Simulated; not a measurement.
# LuPt: a trial structure relaxed, part 2 of 2

Aim: relax a trial structure of LuPt and see where it ends.

DFT PBE, scalar-relativistic, plane waves, PAW.

## 4. Relaxation on the finer mesh

The end of the coarse run is made exact in the group found at a tolerance of 0.06 Å and reduced to its primitive cell.

Contents of input.yaml:

```yaml
crystal:
  lattice:
    - [0.0, 3.1245603427, 3.1245603427]
    - [3.1245603427, 0.0, 3.1245603427]
    - [3.1245603427, 3.1245603427, 0.0]
  atoms:
    - { symbol: Lu, position: [0.0, 0.0, 0.0] }
    - { symbol: Pt, position: [0.75, 0.75, 0.75] }
basis:
  ecutwfc: 420
kpoints:
  mp_grid: { grid: [16, 16, 16] }
hamiltonian:
  xc: pbe
scf:
  occupations: { method: gaussian, width: 0.1 }
output:
  forces: true
  stress: true
  eigenvalues: true
  write_density: true
  write_potential: true
  elf: true
  volumetric_format: npy
relax:
  adjacent_minimum: "off"
  f_tol: 0.01
  max_steps: 80
  cell: { stress_tol: 0.05 }
```

Started as:

```console
> dft run input.yaml --threads 1 --pin off --max-ram 2560MiB --backend cpu --events-out ev --progress --plain --runs-dir out
```

What it wrote:

```text
Warning: RAYON_NUM_THREADS=1 ignored (pool sized by the plan → 1); use --threads N
Engine: dft, aarch64-unknown-linux-gnu
Pseudopotentials: kind: paw
Pseudopotential: Lu, paw, valence charge 25, recommended cutoff 420 eV (normal), Lu.paw
Pseudopotential: Pt, paw, valence charge 18, recommended cutoff 420 eV (normal), Pt.paw
Functional definition: PBE
  parameter kappa = 0.804
  parameter beta = 0.06672455060314922
  exchange = pbe_x(kappa = kappa, mu = beta*pi^2/3)
  correlation = pbe_c(beta = beta)
Crystal: 2 atoms, lattice volume = 61.009 Å³
Basis set: ecut = 420 eV, 1243 PW (Γ), exchange–correlation on 60×60×60 points (8 copies of the dense FFT grid, shifted against one another)
Bands: 26, of which v1, the nominal top of the filled ones, is band 22 counted from 1 (21 counted from 0)
Symmetry: 24 space group operations
Space group: F-43m (ITA 216), of the structure as read, at distance tolerance 3.9e-5 Å
k-points: 145 of 4096 (time reversal used)
Non-local potential: Lu, projectors of the file, l = 0: 3, l = 1: 2, l = 2: 2, l = 3: 3
Non-local potential: Pt, projectors of the file, l = 0: 3, l = 1: 2, l = 2: 2, l = 3: 1
PAW form: soft (Blöchl's): semilocal exchange-correlation on the pseudo side does not see the compensation charge
PAW one-centre angular grid: Lu, 590 points (default); XC on 64 Gauss nodes
PAW one-centre angular grid: Pt, 590 points (default); XC on 64 Gauss nodes
Initial density: superposition of atomic densities (neutral atoms: chi_scale 0, normalization atom), corrected by the library's trained network
Initial wavefunctions: pseudopotential atomic-orbital guess
Functional: x = pbe(κ = 0.804, μ = 0.2195149727645171), c = pbe(β = 0.06672455060314922)
SCF iter   1: F=—  HF=-27256.333876 eV  |F-HF|=—  |Δ(HF+E_count)|=         —  Δρ=3.89e-3  dr2=5.48e-3  ethr=1.77e-3  ⟨swp⟩=5.2  Hψ=19290  notcnv=0
preconditioner: auto → LDOS  [metal: Δε(μ)=0.007 eV  Ē_g=10.895 eV  σ=0.100 eV  W_gap=0.04  n_scr=14 (ndim 8)  ℏωp=27.3 eV  f_vac=0.118  D(μ)=2.09/eV (n_scr^D=14)  β→1.0]
SCF iter   2: F=—  HF=-27256.336714 eV  |F-HF|=—  |Δ(HF+E_count)|=   2.84e-3  Δρ=4.44e-3  dr2=1.73e-2  ethr=1.27e-5  ⟨swp⟩=3.0  Hψ=11119  notcnv=0  defer=2
SCF iter   3: F=—  HF=-27256.333367 eV  |F-HF|=—  |Δ(HF+E_count)|=   3.35e-3  Δρ=6.29e-4  dr2=2.49e-4  ethr=1.27e-5  ⟨swp⟩=2.0  Hψ=6614  notcnv=0  defer=12
SCF iter   4: F=—  HF=-27256.333382 eV  |F-HF|=—  |Δ(HF+E_count)|=   1.49e-5  Δρ=2.43e-4  dr2=3.23e-5  ethr=5.80e-7  ⟨swp⟩=3.0  Hψ=9348  notcnv=0  defer=10
SCF iter   5: F=—  HF=-27256.333372 eV  |F-HF|=—  |Δ(HF+E_count)|=   1.04e-5  Δρ=1.65e-4  dr2=1.28e-5  ethr=7.51e-8  ⟨swp⟩=3.0  Hψ=7942  notcnv=0  defer=12
SCF iter   6: F=—  HF=-27256.333362 eV  |F-HF|=—  |Δ(HF+E_count)|=   9.49e-6  Δρ=6.89e-5  dr2=2.28e-6  ethr=2.98e-8  ⟨swp⟩=2.9  Hψ=8250  notcnv=0  defer=12
SCF iter   7: F=—  HF=-27256.333361 eV  |F-HF|=—  |Δ(HF+E_count)|=   1.21e-6  Δρ=1.71e-5  dr2=1.39e-7  ethr=5.30e-9  ⟨swp⟩=3.3  Hψ=7800  notcnv=0  defer=12
SCF iter   8: F=-27256.333361 eV  HF=-27256.333361 eV  |F-HF|=4.68e-9  |Δ(HF+E_count)|=   4.83e-8  Δρ=2.29e-6  dr2=2.42e-9  ethr=2.33e-10  ⟨swp⟩=14.2  Hψ=42974  notcnv=0
SCF 1 converged in 8 iterations: F = -27256.333361 eV  dr2 = 2.42e-9
relax step   1: F+E_penalty+E_count = -27256.33336090 eV  Δ(F+E_penalty+E_count) = +0.000e0 eV  max|allowed force component| = 1.203e-16 eV/Å  Δτ_max = 0.0000 Å  P = +0.109 GPa  Ω = 61.009 Å³  (8 SCF iters, dr2 threshold 1.00e-7 eV, accepted)
Crystal: 2 atoms, lattice volume = 61.219 Å³
Initial density: handed on by an earlier stage of this run
Initial wavefunctions: those handed on with the density
iter 1 solved again at ethr=5.36e-7 eV; its pass at ethr=3.10e-3 eV (dr2=2.31e-4 eV) is discarded
SCF iter   1: F=—  HF=-27256.333357 eV  |F-HF|=—  |Δ(HF+E_count)|=         —  Δρ=4.60e-4  dr2=2.59e-4  ethr=5.36e-7  ⟨swp⟩=3.0  Hψ=21776  notcnv=0
preconditioner: auto → LDOS  [metal: Δε(μ)=0.006 eV  Ē_g=10.887 eV  σ=0.100 eV  W_gap=0.04  n_scr=14 (ndim 8)  ℏωp=27.3 eV  f_vac=0.111  D(μ)=2.09/eV (n_scr^D=14)  β→1.0]
SCF iter   2: F=—  HF=-27256.333376 eV  |F-HF|=—  |Δ(HF+E_count)|=   1.82e-5  Δρ=6.98e-4  dr2=4.07e-4  ethr=5.36e-7  ⟨swp⟩=2.0  Hψ=6616  notcnv=0
SCF iter   3: F=—  HF=-27256.333306 eV  |F-HF|=—  |Δ(HF+E_count)|=   6.95e-5  Δρ=2.05e-4  dr2=3.07e-5  ethr=5.36e-7  ⟨swp⟩=2.0  Hψ=4912  notcnv=0
SCF iter   4: F=—  HF=-27256.333299 eV  |F-HF|=—  |Δ(HF+E_count)|=   6.91e-6  Δρ=1.63e-5  dr2=2.00e-7  ethr=7.14e-8  ⟨swp⟩=2.0  Hψ=6828  notcnv=0
SCF iter   5: F=—  HF=-27256.333299 eV  |F-HF|=—  |Δ(HF+E_count)|=   3.83e-7  Δρ=2.09e-5  dr2=2.09e-7  ethr=6.87e-11  ⟨swp⟩=14.6  Hψ=45646  notcnv=0
SCF iter   6: F=-27256.333299 eV  HF=-27256.333299 eV  |F-HF|=6.24e-9  |Δ(HF+E_count)|=   2.26e-7  Δρ=3.18e-6  dr2=7.50e-9  ethr=6.87e-11  ⟨swp⟩=9.4  Hψ=37138  notcnv=0
SCF 2 converged in 6 iterations: F = -27256.333299 eV  dr2 = 7.50e-9
relax step   2: F+E_penalty+E_count = -27256.33329858 eV  Δ(F+E_penalty+E_count) = +6.232e-5 eV  max|allowed force component| = 1.272e-16 eV/Å  Δτ_max = 0.0000 Å  P = -0.104 GPa  Ω = 61.219 Å³  energy of the carried Pulay correction = -6.495e-5 eV  (6 SCF iters, dr2 threshold 2.95e-8 eV, accepted)
Crystal: 2 atoms, lattice volume = 61.116 Å³
iter 1 solved again at ethr=1.29e-7 eV; its pass at ethr=3.10e-3 eV (dr2=5.53e-5 eV) is discarded
SCF iter   1: F=—  HF=-27256.333378 eV  |F-HF|=—  |Δ(HF+E_count)|=         —  Δρ=2.24e-4  dr2=6.13e-5  ethr=1.29e-7  ⟨swp⟩=2.9  Hψ=21624  notcnv=0
preconditioner: auto → LDOS  [metal: Δε(μ)=0.006 eV  Ē_g=10.894 eV  σ=0.100 eV  W_gap=0.03  n_scr=14 (ndim 8)  ℏωp=27.3 eV  f_vac=0.109  D(μ)=2.09/eV (n_scr^D=14)  β→1.0]
SCF iter   2: F=—  HF=-27256.333386 eV  |F-HF|=—  |Δ(HF+E_count)|=   7.54e-6  Δρ=3.40e-4  dr2=9.64e-5  ethr=1.29e-7  ⟨swp⟩=2.0  Hψ=6616  notcnv=0
SCF iter   3: F=—  HF=-27256.333367 eV  |F-HF|=—  |Δ(HF+E_count)|=   1.81e-5  Δρ=6.92e-5  dr2=3.80e-6  ethr=1.29e-7  ⟨swp⟩=2.0  Hψ=6608  notcnv=0
SCF iter   4: F=—  HF=-27256.333364 eV  |F-HF|=—  |Δ(HF+E_count)|=   3.68e-6  Δρ=1.07e-5  dr2=9.94e-8  ethr=8.85e-9  ⟨swp⟩=2.3  Hψ=6876  notcnv=0
SCF iter   5: F=—  HF=-27256.333364 eV  |F-HF|=—  |Δ(HF+E_count)|=   5.20e-8  Δρ=1.02e-5  dr2=5.19e-8  ethr=6.27e-11  ⟨swp⟩=13.6  Hψ=42812  notcnv=0
SCF iter   6: F=-27256.333364 eV  HF=-27256.333364 eV  |F-HF|=1.13e-10  |Δ(HF+E_count)|=   5.83e-8  Δρ=1.27e-6  dr2=1.45e-9  ethr=6.27e-11  ⟨swp⟩=8.6  Hψ=33763  notcnv=0
SCF 3 converged in 6 iterations: F = -27256.333364 eV  dr2 = 1.45e-9
relax step   3: F+E_penalty+E_count = -27256.33336378 eV  Δ(F+E_penalty+E_count) = -6.519e-5 eV  max|allowed force component| = 1.411e-16 eV/Å  Δτ_max = 0.0000 Å  P = -0.000 GPa  Ω = 61.116 Å³  energy of the carried Pulay correction = -3.319e-5 eV  (6 SCF iters, dr2 threshold 2.69e-8 eV, accepted)
Initial wavefunctions: pseudopotential atomic-orbital guess (no wavefunctions were taken with the density)
iter 1 solved again at ethr=4.06e-8 eV; its pass at ethr=3.10e-3 eV (dr2=1.75e-5 eV) is discarded
SCF iter   1: F=—  HF=-27256.333400 eV  |F-HF|=—  |Δ(HF+E_count)|=         —  Δρ=3.80e-6  dr2=3.05e-9  ethr=4.06e-8  ⟨swp⟩=4.5  Hψ=34808  notcnv=0
preconditioner: auto → LDOS  [metal: Δε(μ)=0.006 eV  Ē_g=10.892 eV  σ=0.100 eV  W_gap=0.03  n_scr=14 (ndim 8)  ℏωp=27.3 eV  f_vac=0.109  D(μ)=2.09/eV (n_scr^D=14)  β→1.0]
SCF iter   2: F=—  HF=-27256.333401 eV  |F-HF|=—  |Δ(HF+E_count)|=   5.10e-7  Δρ=4.15e-6  dr2=8.19e-9  ethr=7.09e-12  ⟨swp⟩=4.1  Hψ=13143  notcnv=0
SCF iter   3: F=—  HF=-27256.333401 eV  |F-HF|=—  |Δ(HF+E_count)|=   8.66e-9  Δρ=1.01e-6  dr2=4.04e-10  ethr=7.09e-12  ⟨swp⟩=3.7  Hψ=9868  notcnv=0
SCF iter   4: F=—  HF=-27256.333401 eV  |F-HF|=—  |Δ(HF+E_count)|=  3.64e-11  Δρ=7.79e-7  dr2=6.05e-10  ethr=1.00e-12  ⟨swp⟩=3.2  Hψ=8444  notcnv=0
SCF iter   5: F=—  HF=-27256.333401 eV  |F-HF|=—  |Δ(HF+E_count)|=  1.13e-10  Δρ=1.69e-7  dr2=2.48e-11  ethr=1.00e-12  ⟨swp⟩=2.1  Hψ=6144  notcnv=0
SCF iter   6: F=-27256.333401 eV  HF=-27256.333401 eV  |F-HF|=3.64e-12  |Δ(HF+E_count)|=  3.64e-12  Δρ=4.50e-8  dr2=2.35e-12  ethr=1.00e-12  ⟨swp⟩=8.4  Hψ=25601  notcnv=0
SCF 4 converged in 6 iterations: F = -27256.333401 eV  dr2 = 2.35e-12
relax step   4: F+E_penalty+E_count = -27256.33340096 eV  Δ(F+E_penalty+E_count) = -3.718e-5 eV  max|allowed force component| = 1.133e-16 eV/Å  Δτ_max = 0.0000 Å  P = -0.000 GPa  Ω = 61.116 Å³  stress off target by 4.61e-4 GPa  SCF on the basis re-selected at this cell (its energy is not comparable with the rows above)  (6 SCF iters)
basis re-selected at this cell: Δ(F+E_penalty+E_count) = -3.718e-5 eV, ΔP = -0.000 GPa vs the last step (what re-selecting the basis moved, of the pressure what is left beyond the Pulay correction that the steps carried, after the strain that the cell walked since its last selection, with what the two solves' SCF thresholds leave and, on support functions, any second-order correction that the steps lacked; it is no measure of the basis error at this ecutwfc). This SCF's stress stands 4.61e-4 GPa from its target on what of the cell is left free (relax.cell.stress_tol is 5.00e-2 GPa) and its largest allowed force component is 1.13e-16 eV/Å (relax.f_tol is 1.00e-2 eV/Å): within both
SCF converged after 6 iterations
Free energy (F): -27256.333401 eV
Harris-Foulkes:  -27256.333401 eV  (|F-HF|=3.64e-12)
Internal energy: -27256.322964 eV  (E = F + TS)
E sigma→0 (E₀):  -27256.328183 eV
Entropy (-TS):   -0.010437 eV (-5.218 meV/atom)
Fermi energy:    11.017710 eV
--- Per-component energies (eV) ---
  E_band       = -411.642625
  E_kinetic    = 1058.302028
  E_local      = -10136.836831  (includes V_loc(G=0)·N_el)
  E_nonlocal   = 778.534295
  E_hartree    = 4194.652381
  E_xc         = -479.480760
  E_vxc        = -560.208849  (∫ρ·V_xc dr)
  E_paw        = -16830.388067  (= ΣΔE_a)
  E_vpaw       = 59.261755  (= ΣTr[D̂ρ^β])
  E_aug_tail   = 0.000220  (compensation charges beyond the density's cutoff)
  E_ewald      = -5841.106230
  E_smearing   = -0.010437  (= −TS)
  E_closure    = -0.000000  (closes the sum)
  Σ components = -27256.333401   (vs F -27256.333401, Δ=0.00e0)
--- Forces (eV/Å), atoms counted from 1 ---
  atom   1  Lu     0.00000000    -0.00000000    -0.00000000
  atom   2  Pt    -0.00000000    -0.00000000    -0.00000000
  max |Σ_I F_I| component: 1.62e-16 eV/Å
--- Stress (GPa, compression-positive) ---
       -0.000461       0.000000       0.000000
        0.000000      -0.000461       0.000000
        0.000000       0.000000      -0.000461
  P = ⅓ Tr σ = -0.0005 GPa (-0.005 kbar)
--- Band table (eV; the first three rows and the last of 145) ---
  k-point 0: bands = ["-86.7783", "-45.1193", "-41.0411", "-41.0411", "-41.0411", "-15.8247", "-15.8247", "-15.8247", "5.2327", "6.1572", "6.1572", "6.1572", "6.1694", "6.1694", "6.1694", "6.1869", "8.0785", "8.0785", "8.2843", "8.2843", "8.2843", "12.7753", "12.7753", "12.7753", "15.7921", "15.7921"]
  k-point 1: bands = ["-86.7783", "-45.1194", "-41.0411", "-41.0411", "-41.0410", "-15.8258", "-15.8247", "-15.8247", "5.2846", "6.1557", "6.1570", "6.1570", "6.1675", "6.1675", "6.1694", "6.1890", "8.0598", "8.0598", "8.2781", "8.3098", "8.3098", "12.6571", "12.7953", "12.7953", "15.7652", "15.7652"]
  k-point 2: bands = ["-86.7783", "-45.1197", "-41.0412", "-41.0412", "-41.0405", "-15.8290", "-15.8247", "-15.8247", "5.4350", "6.1512", "6.1563", "6.1563", "6.1627", "6.1627", "6.1695", "6.1978", "8.0277", "8.0277", "8.2618", "8.3607", "8.3607", "12.3449", "12.8528", "12.8528", "15.6963", "15.6963"]
  k-point 144: bands = ["-86.7782", "-45.1229", "-41.0420", "-41.0418", "-41.0351", "-15.8496", "-15.8360", "-15.8261", "6.0837", "6.1066", "6.1203", "6.1206", "6.1379", "6.1513", "6.1564", "7.7310", "7.7632", "8.0630", "8.5255", "8.5866", "8.6637", "11.5320", "11.6516", "13.3254", "15.1684", "15.3469"]
--- Relaxed structure (3 steps of the walk, 3 accepted, 1 SCFs on fresh bases) ---
  F+E_penalty+E_count = -27256.33340096 eV   max|allowed force component| = 1.133e-16 eV/Å   (the final SCF, on the basis selected at the relaxed cell)
  cell:  # Å, volume = 61.1163 Å³
    - [-4.280112507632296e-33, 3.1263847996233056, 3.1263847996233056]
    - [3.1263847996233056, -1.0394558947107004e-32, 3.1263847996233056]
    - [3.1263847996233056, 3.1263847996233056, -1.019074406579118e-32]
  atoms:
    - { symbol: Lu, position: [-1.284133961496669e-33, 1.3457723916485093e-33, 1.5306876821040297e-33] }
    - { symbol: Pt, position: [0.75, 0.75, 0.75] }
```

It took 2.6 min on 1 thread of Arm Neoverse V1, shared host; peak memory 0.52 GiB.

Step by step:

| step | energy from step 1 (eV/cell) | largest force component (eV/Å) | pressure (GPa) | volume (Å³) |
| --- | --- | --- | --- | --- |
| 1 | 0.0000 | 0.0000 | 0.11 | 61.01 |
| 2 | 0.0001 | 0.0000 | -0.10 | 61.22 |
| 3 | 0.0000 | 0.0000 | 0.00 | 61.12 |
| 4 | 0.0000 | 0.0000 | 0.00 | 61.12 |

Step 1 is the start. Step 4 repeats the geometry before it on a plane-wave basis chosen anew for that cell, so its energy need not be comparable with the rows above.

Lengths and angles in the start's conventional setting:

|  | before | after | change |
| --- | --- | --- | --- |
| a (Å) | 6.249 | 6.253 | +0.1 % |
| b (Å) | 6.249 | 6.253 | +0.1 % |
| c (Å) | 6.249 | 6.253 | +0.1 % |
| volume (Å³/atom) | 30.50 | 30.56 | +0.2 % |
| shortest distance (Å) | 2.706 | 2.708 | +0.1 % |
| space group (0.01 Å) | F-43m | F-43m | same |

Forces and stress were held to the start's 24 operations: a distortion of lower symmetry was not tested.

Axes a, b and c in the maps are those of this run's conventional cell (a, b, c = 6.253, 6.253, 6.253 Å).

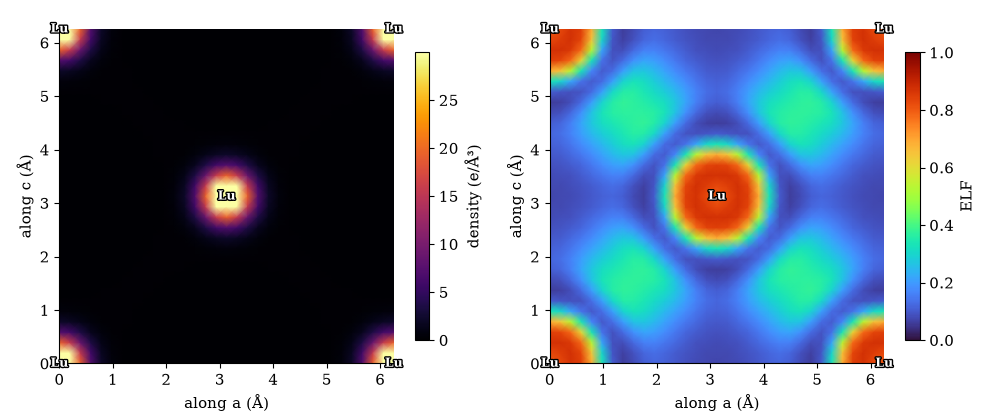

Density (left) and ELF (right) in a lattice plane of the grid's cell (edges 6.25 and 6.25 Å, at 0.000 of the third edge), which holds Lu. Only atoms in the plane are labelled; the density scale stops at 29.96 e/Å³. Both are smooth fields of the valence electrons: close to the nuclei they are not physical.

## 5. Variant: hubbard.sites [{species: Pt, l: d, u_eff: 4.0}], hubbard.double_counting fll

Contents of input.yaml:

```yaml
crystal:
  lattice:
    - [0.0, 3.1263847996, 3.1263847996]
    - [3.1263847996, 0.0, 3.1263847996]
    - [3.1263847996, 3.1263847996, 0.0]
  atoms:
    - { symbol: Lu, position: [0.0, 0.0, 0.0] }
    - { symbol: Pt, position: [0.75, 0.75, 0.75] }
basis:
  ecutwfc: 420
kpoints:
  mp_grid: { grid: [16, 16, 16] }
hamiltonian:
  xc: pbe
  hubbard: { sites: [{ species: Pt, l: d, u_eff: 4.0 }], double_counting: fll }
scf:
  occupations: { method: gaussian, width: 0.1 }
output:
  forces: true
  eigenvalues: true
  stress: true
```

Started as:

```console
> dft run input.yaml --threads 1 --pin off --max-ram 2560MiB --backend cpu --events-out ev --progress --plain --runs-dir out
```

What it wrote, shortened:

```text
Warning: RAYON_NUM_THREADS=1 ignored (pool sized by the plan → 1); use --threads N
Lu: projections on atomic orbitals take those of the free atom [Kr 4d10] 4f14 5s2 5p6 5d1 6s2, of charge +0.00 (hamiltonian.pseudopotentials.projection_atoms); the dataset's partial waves leave at most 5.1e-5 of an orbital's norm unspanned inside its sphere
Pt: projections on atomic orbitals take those of the free atom [Kr 4d10 4f14] 5s2 5p6 5d9 6s1, of charge +0.00 (hamiltonian.pseudopotentials.projection_atoms); the dataset's partial waves leave at most 9.1e-5 of an orbital's norm unspanned inside its sphere
[...]
Pseudopotentials: kind: paw
Pseudopotential: Lu, paw, valence charge 25, recommended cutoff 420 eV (normal), Lu.paw
Pseudopotential: Pt, paw, valence charge 18, recommended cutoff 420 eV (normal), Pt.paw
Functional definition: PBE
[...]
Crystal: 2 atoms, lattice volume = 61.116 Å³
[...]
k-points: 145 of 4096 (time reversal used)
[...]
SCF iter   1: F=—  HF=-27257.766297 eV  |F-HF|=—  |Δ(HF+E_count)|=         —  Δρ=1.28e-1  dr2=1.57e1  ethr=3.10e-3  ⟨swp⟩=5.1  Hψ=18985  notcnv=0
[...]
SCF iter  11: F=-27254.843209 eV  HF=-27254.843209 eV  |F-HF|=1.88e-8  |Δ(HF+E_count)|=   8.83e-8  Δρ=7.21e-6  dr2=3.01e-8  ethr=2.33e-10  ⟨swp⟩=10.4  Hψ=27012  notcnv=0
[...]
SCF converged after 11 iterations
Free energy (F): -27254.843209 eV
[...]
E sigma→0 (E₀):  -27254.837809 eV
Entropy (-TS):   -0.010799 eV (-5.400 meV/atom)
Fermi energy:    10.965680 eV
[...]
--- Forces (eV/Å), atoms counted from 1 ---
  atom   1  Lu     0.00000000     0.00000000    -0.00000000
  atom   2  Pt    -0.00000000     0.00000000     0.00000000
[...]
--- Stress (GPa, compression-positive) ---
        1.616336       0.000000       0.000000
        0.000000       1.616336      -0.000000
        0.000000      -0.000000       1.616336
  P = ⅓ Tr σ = 1.6163 GPa (16.163 kbar)
--- Band table (eV; the first three rows and the last of 145) ---
[... band rows left out ...]
[...]
Occupation matrices written to <dir>
```

Wall time 44 s (1 thread of Arm Neoverse V1, shared host); peak memory 0.64 GiB.

```tsv
run	ending	energy change	pressure (GPa)	gap (eV)	force (eV/Å)	cycles	time
step 4	converged	0	0.0	0.00	0.00	-	2.6 min
variant	converged	+745.1 meV/atom (U changed: no physical gain or loss)	1.6	0.00	0.00	11	44 s
```

Changing the Hubbard U moves the energy by +745.1 meV/atom, and the pressure goes from 0.0 to 1.6 GPa. The U term adds an energy of its own, so the shift says nothing about which run is better.

## 6. Outcome

What follows sums up all 2 parts. Changes of volume or cell count from the first structure of part 1.

```
                              quantity                                                                      value
symmetry at the end (tolerance 0.05 Å)                                                space group F-43m (No. 216)
                     conventional cell  a = 6.253 Å, b = 6.253 Å, c = 6.253 Å, α = 90.00°, β = 90.00°, γ = 90.00°
                                volume                                                              30.56 Å³/atom
              energy over the elements                                                              -0.44 eV/atom
                       gap on the mesh                                                               none (metal)
```

The space group F-43m (No. 216) is kept, and the volume per atom grows by 55.9 % from the first guess. It lies below the elements, which doesn't yet make it stable: competing phases were not computed in this session. No finished test with a distortion of lower symmetry is shown, so the end may be a saddle point. Spin-orbit coupling is left out for Lu, Pt.
